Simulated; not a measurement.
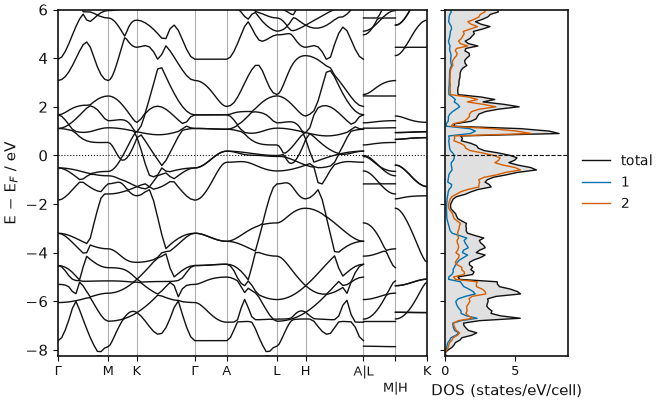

Band structure and density of states. Energies are counted from the Fermi level. The partial curves are projected on Löwdin-orthogonalised atomic shells.

Calculation on RuC5, space group P6/mmm, 6 atoms in the cell; a = 4.03 Å, b = 4.03 Å, c = 5.47 Å, α = 90.00°, β = 90.00°, γ = 120.00°.

DFT PBE, scalar-relativistic, plane waves, PAW, no spin polarisation, 12×12×8 k mesh, Gaussian smearing of 0.1 eV.

Assign each number in the legend. The candidates: C 2p, Ru 4d.

Answer. 1 is Ru 4d; 2 is C 2p.

Is there a gap at the Fermi level?

Answer. A metal: 3 bands cross the Fermi level along this path.

The structure is an invented one, so it need not be a known or stable phase.

The PBE single point behind this (6 atoms in its input) needed 44 s (wall time) on one thread of Intel Xeon 6975P-C (Granite Rapids), with a peak memory of 0.54 GiB. The host was shared with other jobs. The program was a development build.
